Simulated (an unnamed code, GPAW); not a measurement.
## Work function of a 13-layer slab of Ta(111) at several levels

Aim: the work function of both faces of a 13-layer slab of Ta(111), and its spread over functionals and bases.

Program: GPAW 26.7.0 and the unnamed code. Level of theory: unnamed-code plane waves; slab in vacuum with a dipole correction, relaxation, in the first sound run; inputs show where later runs differ. Results are calculated unless marked as measured.

### Step 1. The structure

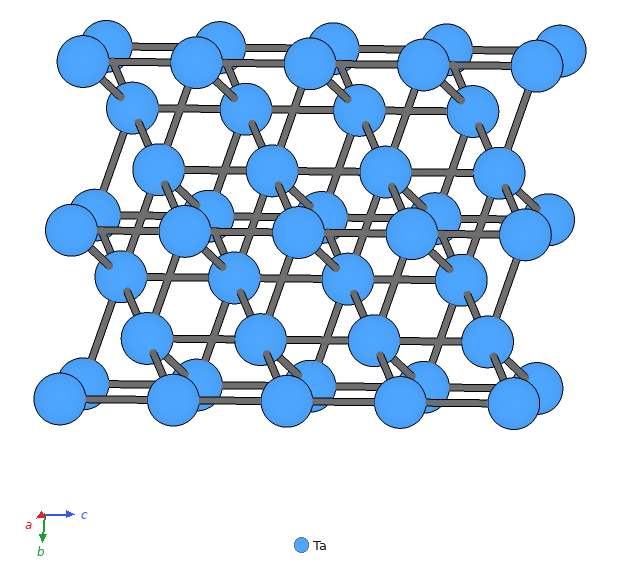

The starting structure, seen from the side, with the c axis across the page (tantalum blue). 1×2×1 cells are drawn. Some periodic images of atoms are drawn too.

The cell holds 13 atoms: 13 Ta. Its edges and angles: a = 4.681 Å, b = 4.681 Å, c = 29.466 Å, α = 90.0°, β = 90.0°, γ = 60.0°. Vacuum lies along c.

### Step 2. Relaxing the atoms

The atoms are relaxed first, since the surface dipole, and with it the work function, follows the positions of the outer layers. The lowest 6 atoms are held at bulk positions and keep their forces.

input.yaml

```yaml
crystal:
  lattice:
    - [4.6810468915, 0.0, 0.0]
    - [2.3405234457, 4.0539055243, 0.0]
    - [0.0, 0.0, 29.4661763461]
  atoms:
    - { symbol: Ta, position: [0.0, 0.0, 0.3054349466] }
    - { symbol: Ta, position: [0.3333333333, 0.3333333333, 0.3378624555] }
    - { symbol: Ta, position: [0.6666666667, 0.6666666667, 0.3702899644] }
    - { symbol: Ta, position: [0.0, 0.0, 0.4027174733] }
    - { symbol: Ta, position: [0.3333333333, 0.3333333333, 0.4351449822] }
    - { symbol: Ta, position: [0.6666666667, 0.6666666667, 0.4675724911] }
    - { symbol: Ta, position: [0.0, 0.0, 0.5] }
    - { symbol: Ta, position: [0.3333333333, 0.3333333333, 0.5324275089] }
    - { symbol: Ta, position: [0.6666666667, 0.6666666667, 0.5648550178] }
    - { symbol: Ta, position: [0.0, 0.0, 0.5972825267] }
    - { symbol: Ta, position: [0.3333333333, 0.3333333333, 0.6297100356] }
    - { symbol: Ta, position: [0.6666666667, 0.6666666667, 0.6621375445] }
    - { symbol: Ta, position: [0.0, 0.0, 0.6945650534] }
kpoints:
  mp_grid: { grid: [8, 8, 1] }
hamiltonian:
  xc: pbe
scf:
  occupations: { method: fermi_dirac, width: 0.1 }
efield:
  axis: 3
  dipole_correction: true
  ramp_width: 0.05
relax:
  f_tol: 0.02
  max_steps: 60
  constraints: [{ sites: [0, 1, 2, 3, 4, 5] }]
output:
  write_potential: true
  write_density: true
  volumetric_format: npy
```

The run is started by

```bash
> dft run input.yaml --threads 4 --pin off --max-ram 8192MiB --backend cpu --events-out ev --progress --plain --runs-dir out
```

Numbers of over 12 decimals in the logs are rounded to 6 here.

What it wrote:

```text
Engine: dft, aarch64-unknown-linux-gnu
Pseudopotentials: kind: paw
Pseudopotential: Ta, paw, valence charge 13, recommended cutoff 420 eV (normal), Ta.paw
Functional definition: PBE
  parameter kappa = 0.804
  parameter beta = 0.066725
  exchange = pbe_x(kappa = kappa, mu = beta*pi^2/3)
  correlation = pbe_c(beta = beta)
Crystal: 13 atoms, lattice volume = 559.166 Å³
Basis set: ecut = 420 eV, 10953 PW (Γ), exchange–correlation on 64×64×400 points (8 copies of the dense FFT grid, shifted against one another)
Bands: 102, of which v1, the nominal top of the filled ones, is band 85 counted from 1 (84 counted from 0)
Symmetry: 6 space group operations
k-points: 10 of 64 (time reversal used)
Non-local potential: Ta, projectors of the file, l = 0: 3, l = 1: 2, l = 2: 2, l = 3: 1
PAW form: soft (Blöchl's): semilocal exchange-correlation on the pseudo side does not see the compensation charge
PAW one-centre angular grid: Ta, 590 points (default); XC on 64 Gauss nodes
Initial density: superposition of atomic densities (neutral atoms: chi_scale 0, normalization atom), corrected by the library's trained network
Initial wavefunctions: pseudopotential atomic-orbital guess
Functional: x = pbe(κ = 0.804, μ = 0.219515), c = pbe(β = 0.066725)
SCF iter   1: F=—  HF=-129112.342703 eV  |F-HF|=—  |Δ(HF+E_count)|=         —  Δρ=5.35e-3  dr2=4.70e0  ethr=1.77e-3  p=0.000 e·Å  D=3.78e-14 V/Å  ΔV_dip=-0.00 eV  dr2_dipole=2.05e-6  V_vac-E_F(+/−)=3.97/3.97 eV  ⟨swp⟩=10.5  Hψ=5132  notcnv=0
efield: sawtooth ramp at fractional position 0.9750 (placed from the atoms, in the widest stretch of the axis that holds none; the zero of the levels goes with the place), width 0.0500; the density the first Hamiltonian is built on has a dipole p = 0.000 e·Å; the dipole correction subtracts the counter field D = 3.78e-14 V/Å, which shifts the + side's vacuum level by -0.00 eV against the − side's; the planar-averaged density in the ramp window peaks in size at 1.2e-5 e/Å³
preconditioner: auto → LDOS  [metal: Δε(μ)=0.026 eV  Ē_g=3.572 eV  σ=0.100 eV  W_gap=0.07  n_scr=110 (ndim 8)  ℏωp=12.7 eV  f_vac=0.500  D(μ)=18.73/eV (n_scr^D=124)  β→1.0]
SCF iter   2: F=—  HF=-129112.246638 eV  |F-HF|=—  |Δ(HF+E_count)|=   9.61e-2  Δρ=1.54e-3  dr2=2.15e-2  ethr=1.77e-3  p=-0.000 e·Å  D=-1.39e-5 V/Å  ΔV_dip=0.00 eV  dr2_dipole=1.40e-6  V_vac-E_F(+/−)=3.59/3.59 eV  ⟨swp⟩=1.8  Hψ=1210  notcnv=0
SCF iter   3: F=—  HF=-129112.249011 eV  |F-HF|=—  |Δ(HF+E_count)|=   2.37e-3  Δρ=5.70e-4  dr2=9.39e-3  ethr=1.27e-5  p=-0.000 e·Å  D=-5.68e-6 V/Å  ΔV_dip=0.00 eV  dr2_dipole=1.17e-7  V_vac-E_F(+/−)=3.57/3.57 eV  ⟨swp⟩=2.7  Hψ=1848  notcnv=0
SCF iter   4: F=—  HF=-129112.248717 eV  |F-HF|=—  |Δ(HF+E_count)|=   2.94e-4  Δρ=1.85e-4  dr2=9.07e-4  ethr=5.55e-6  p=-0.000 e·Å  D=-3.56e-6 V/Å  ΔV_dip=0.00 eV  dr2_dipole=7.61e-9  V_vac-E_F(+/−)=3.53/3.53 eV  ⟨swp⟩=2.0  Hψ=1379  notcnv=0
SCF iter   5: F=—  HF=-129112.248701 eV  |F-HF|=—  |Δ(HF+E_count)|=   1.62e-5  Δρ=5.13e-5  dr2=5.13e-5  ethr=5.37e-7  p=-0.000 e·Å  D=-1.98e-6 V/Å  ΔV_dip=0.00 eV  dr2_dipole=1.25e-10  V_vac-E_F(+/−)=3.53/3.53 eV  ⟨swp⟩=2.0  Hψ=1399  notcnv=0
SCF iter   6: F=—  HF=-129112.248709 eV  |F-HF|=—  |Δ(HF+E_count)|=   7.83e-6  Δρ=2.34e-5  dr2=1.01e-5  ethr=5.92e-9  p=-0.000 e·Å  D=-6.67e-7 V/Å  ΔV_dip=0.00 eV  dr2_dipole=7.87e-11  V_vac-E_F(+/−)=3.52/3.52 eV  ⟨swp⟩=15.0  Hψ=11084  notcnv=0
SCF iter   7: F=-129112.248708 eV  HF=-129112.248708 eV  |F-HF|=2.04e-7  |Δ(HF+E_count)|=   6.65e-7  Δρ=5.65e-6  dr2=4.47e-7  ethr=5.92e-9  p=-0.000 e·Å  D=-2.29e-7 V/Å  ΔV_dip=0.00 eV  dr2_dipole=4.88e-12  V_vac-E_F(+/−)=3.52/3.52 eV  ⟨swp⟩=12.9  Hψ=9047  notcnv=0
SCF 1 converged in 7 iterations: F = -129112.248708 eV  dr2 = 4.47e-7
  greatest PAW one-centre occupation: 1.000 electrons in one spin orbital (limit 2), on the Ta atom at site 11 (counted from 0), in its partial waves of l = 0
relax step   1: F+E_penalty+E_count = -129112.24870814 eV  Δ(F+E_penalty+E_count) = +0.000e0 eV  max|allowed force component| = 1.977e0 eV/Å  Δτ_max = 0.0000 Å  (7 SCF iters, dr2 threshold 1.00e-5 eV, accepted)
Initial density: handed on by an earlier stage of this run
Initial wavefunctions: those handed on with the density
iter 1 solved again at ethr=2.34e-3 eV; its pass at ethr=3.10e-3 eV (dr2=3.95e0 eV) is discarded
SCF iter   1: F=—  HF=-129112.741486 eV  |F-HF|=—  |Δ(HF+E_count)|=         —  Δρ=8.08e-3  dr2=5.56e0  ethr=2.34e-3  p=0.000 e·Å  D=4.83e-8 V/Å  ΔV_dip=-0.00 eV  dr2_dipole=2.00e0  V_vac-E_F(+/−)=3.54/3.54 eV  ⟨swp⟩=1.0  Hψ=3510  notcnv=0
efield: sawtooth ramp at fractional position 0.9750 (handed on by an earlier solve), width 0.0500; the density the first Hamiltonian is built on has a dipole p = 0.000 e·Å; the dipole correction subtracts the counter field D = 4.83e-8 V/Å, which shifts the + side's vacuum level by -0.00 eV against the − side's; the planar-averaged density in the ramp window peaks in size at 7.0e-7 e/Å³
preconditioner: auto → LDOS  [metal: Δε(μ)=0.012 eV  Ē_g=3.600 eV  σ=0.100 eV  W_gap=0.03  n_scr=110 (ndim 8)  ℏωp=12.7 eV  f_vac=0.508  D(μ)=18.46/eV (n_scr^D=124)  β→1.0]
SCF iter   2: F=—  HF=-129112.652536 eV  |F-HF|=—  |Δ(HF+E_count)|=   8.89e-2  Δρ=4.00e-3  dr2=3.60e-1  ethr=2.34e-3  p=-0.012 e·Å  D=-3.73e-3 V/Å  ΔV_dip=0.11 eV  dr2_dipole=3.86e-2  V_vac-E_F(+/−)=3.61/3.50 eV  ⟨swp⟩=3.5  Hψ=1508  notcnv=0
SCF iter   3: F=—  HF=-129112.617448 eV  |F-HF|=—  |Δ(HF+E_count)|=   3.51e-2  Δρ=1.54e-3  dr2=6.55e-2  ethr=2.13e-4  p=-0.020 e·Å  D=-6.41e-3 V/Å  ΔV_dip=0.19 eV  dr2_dipole=8.93e-3  V_vac-E_F(+/−)=3.70/3.51 eV  ⟨swp⟩=2.4  Hψ=1986  notcnv=0
SCF iter   4: F=—  HF=-129112.609890 eV  |F-HF|=—  |Δ(HF+E_count)|=   7.56e-3  Δρ=3.15e-4  dr2=5.79e-3  ethr=3.88e-5  p=-0.022 e·Å  D=-7.24e-3 V/Å  ΔV_dip=0.21 eV  dr2_dipole=2.64e-3  V_vac-E_F(+/−)=3.72/3.51 eV  ⟨swp⟩=2.2  Hψ=1416  notcnv=0
SCF iter   5: F=—  HF=-129112.610117 eV  |F-HF|=—  |Δ(HF+E_count)|=   2.27e-4  Δρ=1.07e-4  dr2=2.00e-4  ethr=3.43e-6  p=-0.027 e·Å  D=-8.66e-3 V/Å  ΔV_dip=0.26 eV  dr2_dipole=1.94e-5  V_vac-E_F(+/−)=3.76/3.50 eV  ⟨swp⟩=2.0  Hψ=1290  notcnv=0
SCF iter   6: F=-129112.610055 eV  HF=-129112.610143 eV  |F-HF|=8.86e-5  |Δ(HF+E_count)|=   2.60e-5  Δρ=3.98e-5  dr2=8.90e-5  ethr=5.92e-8  p=-0.028 e·Å  D=-9.18e-3 V/Å  ΔV_dip=0.27 eV  dr2_dipole=1.64e-5  V_vac-E_F(+/−)=3.77/3.50 eV  ⟨swp⟩=12.6  Hψ=10825  notcnv=0
SCF 2 converged in 6 iterations: F = -129112.610055 eV  dr2 = 8.90e-5
[...]
SCF iter   5: F=—  HF=-129112.630524 eV  |F-HF|=—  |Δ(HF+E_count)|=   6.09e-6  Δρ=5.41e-5  dr2=5.88e-5  ethr=2.64e-7  p=-0.038 e·Å  D=-1.23e-2 V/Å  ΔV_dip=0.36 eV  dr2_dipole=1.33e-7  V_vac-E_F(+/−)=3.86/3.50 eV  ⟨swp⟩=2.4  Hψ=1805  notcnv=0
SCF iter   6: F=-129112.630523 eV  HF=-129112.630525 eV  |F-HF|=2.48e-6  |Δ(HF+E_count)|=   8.48e-7  Δρ=1.68e-5  dr2=5.56e-6  ethr=1.16e-8  p=-0.039 e·Å  D=-1.27e-2 V/Å  ΔV_dip=0.37 eV  dr2_dipole=2.10e-7  V_vac-E_F(+/−)=3.87/3.50 eV  ⟨swp⟩=14.7  Hψ=11009  notcnv=0
SCF 3 converged in 6 iterations: F = -129112.630523 eV  dr2 = 5.56e-6
relax step   3: F+E_penalty+E_count = -129112.63052281 eV  Δ(F+E_penalty+E_count) = -2.047e-2 eV  max|allowed force component| = 1.997e-1 eV/Å  Δτ_max = 0.1179 Å  (6 SCF iters, dr2 threshold 1.95e-5 eV, accepted)
[...]
relax step   4: F+E_penalty+E_count = -129112.63812187 eV  Δ(F+E_penalty+E_count) = -7.599e-3 eV  max|allowed force component| = 2.075e-2 eV/Å  Δτ_max = 0.0392 Å  (6 SCF iters, dr2 threshold 3.19e-6 eV, accepted)
SCF iter   1: F=—  HF=-129112.638281 eV  |F-HF|=—  |Δ(HF+E_count)|=         —  Δρ=2.87e-4  dr2=7.32e-3  ethr=2.10e-5  p=-0.038 e·Å  D=-1.22e-2 V/Å  ΔV_dip=0.36 eV  dr2_dipole=1.29e-3  V_vac-E_F(+/−)=3.86/3.50 eV  ⟨swp⟩=2.0  Hψ=1326  notcnv=0
efield: sawtooth ramp at fractional position 0.9750 (handed on by an earlier solve), width 0.0500; the density the first Hamiltonian is built on has a dipole p = -0.038 e·Å; the dipole correction subtracts the counter field D = -1.22e-2 V/Å, which shifts the + side's vacuum level by +0.36 eV against the − side's; the planar-averaged density in the ramp window peaks in size at 1.0e-6 e/Å³
preconditioner: auto → LDOS  [metal: Δε(μ)=0.025 eV  Ē_g=3.612 eV  σ=0.100 eV  W_gap=0.06  n_scr=110 (ndim 8)  ℏωp=12.7 eV  f_vac=0.508  D(μ)=17.80/eV (n_scr^D=124)  β→1.0]
SCF iter   2: F=—  HF=-129112.638162 eV  |F-HF|=—  |Δ(HF+E_count)|=   1.19e-4  Δρ=7.62e-5  dr2=1.20e-4  ethr=4.33e-6  p=-0.038 e·Å  D=-1.23e-2 V/Å  ΔV_dip=0.36 eV  dr2_dipole=9.18e-7  V_vac-E_F(+/−)=3.86/3.50 eV  ⟨swp⟩=1.0  Hψ=1180  notcnv=0
SCF iter   3: F=—  HF=-129112.638159 eV  |F-HF|=—  |Δ(HF+E_count)|=   2.88e-6  Δρ=3.64e-5  dr2=4.59e-5  ethr=7.11e-8  p=-0.038 e·Å  D=-1.22e-2 V/Å  ΔV_dip=0.36 eV  dr2_dipole=2.92e-6  V_vac-E_F(+/−)=3.86/3.50 eV  ⟨swp⟩=2.5  Hψ=1740  notcnv=0
SCF iter   4: F=—  HF=-129112.638173 eV  |F-HF|=—  |Δ(HF+E_count)|=   1.41e-5  Δρ=1.23e-5  dr2=6.64e-6  ethr=2.72e-8  p=-0.038 e·Å  D=-1.21e-2 V/Å  ΔV_dip=0.36 eV  dr2_dipole=2.28e-7  V_vac-E_F(+/−)=3.86/3.50 eV  ⟨swp⟩=1.3  Hψ=1023  notcnv=0
SCF iter   5: F=—  HF=-129112.638173 eV  |F-HF|=—  |Δ(HF+E_count)|=   2.83e-7  Δρ=2.60e-6  dr2=2.25e-7  ethr=3.93e-9  p=-0.037 e·Å  D=-1.21e-2 V/Å  ΔV_dip=0.36 eV  dr2_dipole=1.63e-8  V_vac-E_F(+/−)=3.86/3.50 eV  ⟨swp⟩=1.8  Hψ=1102  notcnv=0
SCF iter   6: F=-129112.638173 eV  HF=-129112.638173 eV  |F-HF|=5.84e-9  |Δ(HF+E_count)|=   1.01e-7  Δρ=8.65e-7  dr2=1.47e-8  ethr=5.92e-11  p=-0.037 e·Å  D=-1.21e-2 V/Å  ΔV_dip=0.36 eV  dr2_dipole=1.15e-10  V_vac-E_F(+/−)=3.86/3.50 eV  ⟨swp⟩=12.0  Hψ=8251  notcnv=0
SCF 5 converged in 6 iterations: F = -129112.638173 eV  dr2 = 1.47e-8
relax step   5: F+E_penalty+E_count = -129112.63817346 eV  Δ(F+E_penalty+E_count) = -5.159e-5 eV  max|allowed force component| = 5.350e-3 eV/Å  Δτ_max = 0.0044 Å  (6 SCF iters, accepted)
NSCF: frozen V_eff on 10 k-points
the band table was solved once a step of the walk had ended and its energy, with any forces and stress, was formed, with the checks that follow a solve (5064 applications of the Hamiltonian). They found nothing against the state; the energy, forces and stress were not computed again (output.eigenvalues in the input reference)
WARN: The output density's exchange-correlation potential varies sharply where the density is thin. Do not read a vacuum level from v_tot or v_xc, or from such a field of the output density. On a cell that repeats whose density bears no net charge and no dipole along the vacuum's axis use v_es (v_loc + v_h of the components); under efield.dipole_correction with no amplitude use v_es + v_field, which holds any externa [...]
SCF converged after 6 iterations
Free energy (F): -129112.638173 eV
Harris-Foulkes:  -129112.638173 eV  (|F-HF|=5.84e-9)
Internal energy: -129112.055745 eV  (E = F + TS)
E sigma→0 (E₀):  -129112.346959 eV
Entropy (-TS):   -0.582429 eV (-44.802 meV/atom)
Fermi energy:    5.795568 eV
Dipole field:    D = -0.012101 V/Å  (p = -0.037393 e·Å, saw-weighted, corrected)
Work function:   Φ+ = 3.8554 eV   Φ− = 3.4989 eV
Levels:          The Fermi level and band energies are counted from a zero that moves with the ramp; work functions are not
--- Per-component energies (eV) ---
  E_band       = -3534.106695
  E_kinetic    = 4742.763212
  E_local      = -232646.549534  (includes V_loc(G=0)·N_el)
  E_nonlocal   = 195.115006
  E_hartree    = 114140.141951
  E_xc         = -2829.994735
  E_vxc        = -2639.297559  (∫ρ·V_xc dr)
  E_paw        = -109154.967218  (= ΣΔE_a)
  E_vpaw       = -1466.371728  (= ΣTr[D̂ρ^β])
  E_aug_tail   = 0.001871  (compensation charges beyond the density's cutoff)
  E_efield     = 0.000226  (sawtooth field / dipole correction)
  E_vefield    = -0.023664  (∫n·V_field dr)
  E_ewald      = 96441.433475
  E_smearing   = -0.582429  (= −TS)
  E_closure    = 0.000000  (closes the sum)
  Σ components = -129112.638173   (vs F -129112.638173, Δ=0.00e0)
--- Forces (eV/Å), atoms counted from 1 ---
  atom   1  Ta     0.00000000    -0.00000000     1.96429230
  atom   2  Ta    -0.00000000     0.00000000     0.21249881
  atom   3  Ta    -0.00000000     0.00000000    -1.30844570
  atom   4  Ta    -0.00000000     0.00000000    -0.68123440
  atom   5  Ta    -0.00000000     0.00000000    -0.21056210
  atom   6  Ta    -0.00000000    -0.00000000     0.02719721
  atom   7  Ta     0.00000000     0.00000000    -0.00008123
  atom   8  Ta     0.00000000    -0.00000000     0.00019991
  atom   9  Ta    -0.00000000    -0.00000000     0.00167257
  atom  10  Ta    -0.00000000     0.00000000    -0.00535009
  atom  11  Ta     0.00000000     0.00000000    -0.00450677
  atom  12  Ta     0.00000000     0.00000000     0.00042879
  atom  13  Ta    -0.00000000     0.00000000     0.00387174
  max |Σ_I F_I| component: 1.90e-5 eV/Å
--- Band table (eV; the first three rows and the last of 10) ---
  k-point 0: bands = [... 81 lower, 5.1986, 5.4889, 5.4889, 5.5794, 5.8411, 5.9612, 5.9612, 6.2403, ... 13 higher]
  k-point 1: bands = [... 81 lower, 5.3609, 5.5651, 5.5874, 5.7759, 5.9300, 5.9738, 6.1055, 6.2891, ... 13 higher]
  k-point 2: bands = [... 81 lower, 5.6498, 5.7849, 5.8219, 5.9147, 6.0257, 6.0902, 6.3132, 6.3613, ... 13 higher]
  k-point 9: bands = [... 81 lower, 5.4349, 5.4817, 5.4968, 5.6710, 5.7612, 5.8198, 5.8750, 6.1313, ... 13 higher]
--- Relaxed structure (5 steps of the walk, 5 accepted, 0 SCFs on fresh bases) ---
  F+E_penalty+E_count = -129112.63817346 eV   max|allowed force component| = 5.350e-3 eV/Å
  atoms:
    - { symbol: Ta, position: [0.0, 0.0, 0.3054349466] }
    - { symbol: Ta, position: [0.333333, 0.333333, 0.3378624555] }
    - { symbol: Ta, position: [0.666667, 0.666667, 0.370290] }
    - { symbol: Ta, position: [0.0, 0.0, 0.4027174733] }
    - { symbol: Ta, position: [0.333333, 0.333333, 0.4351449822] }
    - { symbol: Ta, position: [0.666667, 0.666667, 0.467572] }
    - { symbol: Ta, position: [2.445534334857155e-19, -1.2227671674285787e-19, 0.500525] }
    - { symbol: Ta, position: [0.333333, 0.333333, 0.533605] }
    - { symbol: Ta, position: [0.666667, 0.666667, 0.565331] }
    - { symbol: Ta, position: [-4.899700000465917e-19, 2.4498500002329716e-19, 0.596231] }
    - { symbol: Ta, position: [0.333333, 0.333333, 0.634010] }
    - { symbol: Ta, position: [0.666667, 0.666667, 0.660684] }
    - { symbol: Ta, position: [-4.275339423176387e-18, 2.1376697115881958e-18, 0.685389] }
```

The job ended after 90 s (4 threads of Arm Neoverse V1, shared host; peak memory 1.5 GiB).

Relaxation path:

```
step  energy less that of the first step (eV)  largest force component (eV/Å)
   1                                   0.0000                          1.9771
   2                                  -0.3613                          0.5589
   3                                  -0.3818                          0.1997
   4                                  -0.3894                          0.0208
   5                                  -0.3895                          0.0053
```

The run keeps the 6 symmetry operations that it works with, so distortions that break them were not tested.

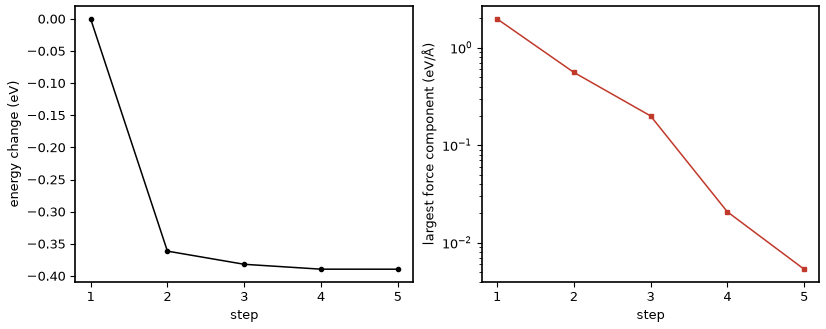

Energy and largest force along the relaxation.

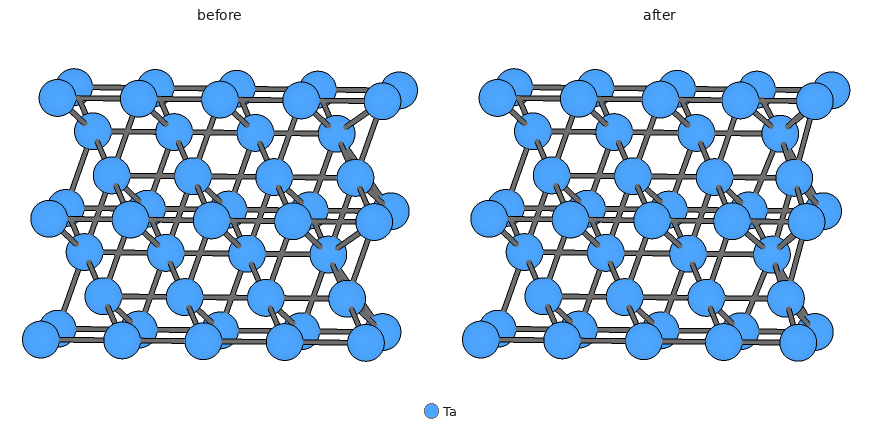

The structure before and after the relaxation, drawn at the same scale.

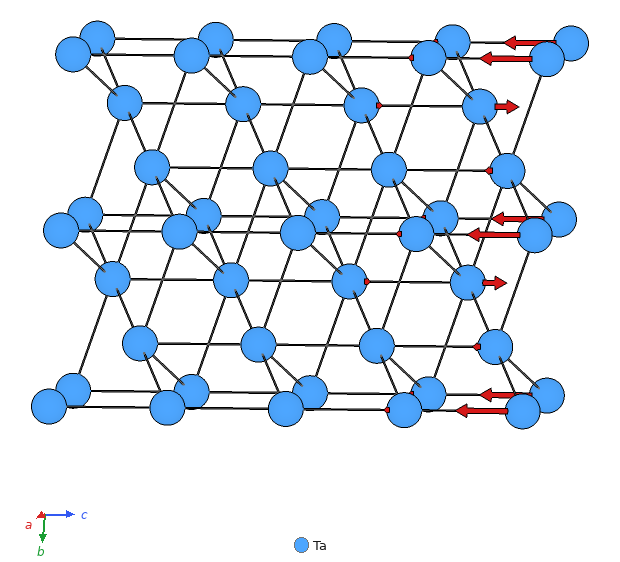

Displacements in the relaxation, exaggerated; the longest in the cell stands for 0.27 Å. 1×2×1 cells are drawn. Some periodic images of atoms are drawn too.

The atoms that moved most (Å):

```
atom     dx     dy      dz  length
Ta13  0.000  0.000  -0.270   0.270
Ta11  0.000  0.000   0.127   0.127
Ta12  0.000  0.000  -0.043   0.043
 Ta8  0.000  0.000   0.035   0.035
Ta10  0.000  0.000  -0.031   0.031
 Ta7  0.000  0.000   0.015   0.015
 Ta9  0.000  0.000   0.014   0.014
```

The relaxed structure:

```cif
data_structure
_symmetry_space_group_name_H-M 'P 1'
_symmetry_Int_Tables_number 1
_cell_length_a 4.6810
_cell_length_b 4.6810
_cell_length_c 29.4662
_cell_angle_alpha 90.000
_cell_angle_beta 90.000
_cell_angle_gamma 60.000
_cell_volume 559.17
loop_
_atom_site_label
_atom_site_type_symbol
_atom_site_fract_x
_atom_site_fract_y
_atom_site_fract_z
_atom_site_occupancy
Ta1 Ta 0.00000 0.00000 0.30543 1
Ta2 Ta 0.33333 0.33333 0.33786 1
Ta3 Ta 0.66667 0.66667 0.37029 1
Ta4 Ta 0.00000 0.00000 0.40272 1
Ta5 Ta 0.33333 0.33333 0.43514 1
Ta6 Ta 0.66667 0.66667 0.46757 1
Ta7 Ta 0.00000 0.00000 0.50052 1
Ta8 Ta 0.33333 0.33333 0.53361 1
Ta9 Ta 0.66667 0.66667 0.56533 1
Ta10 Ta 0.00000 0.00000 0.59623 1
Ta11 Ta 0.33333 0.33333 0.63401 1
Ta12 Ta 0.66667 0.66667 0.66068 1
Ta13 Ta 0.00000 0.00000 0.68539 1
```

Numbers from this step:

```
free energy             : -129112.6382 eV
smearing term TS        : 0.5824 eV
symmetry operations     : 6
upper work function     : 3.855 eV
lower work function     : 3.499 eV
dipole along the normal : -0.03739 e·Å
dipole field            : -0.01210 V/Å
vacuum level above      : 9.651 eV
vacuum level below      : 9.294 eV
```

[end of part 1 of 3]

[Logs are printed without paths, hosts, clocks, repeated set-up lines and the standing remarks that a program may print on its own settings, such as how far it seeks lower states.]

[Hosts, paths, dates, database ids (printed as entryN), source tags and the programs' standing remarks are cut or masked in the printed files.]
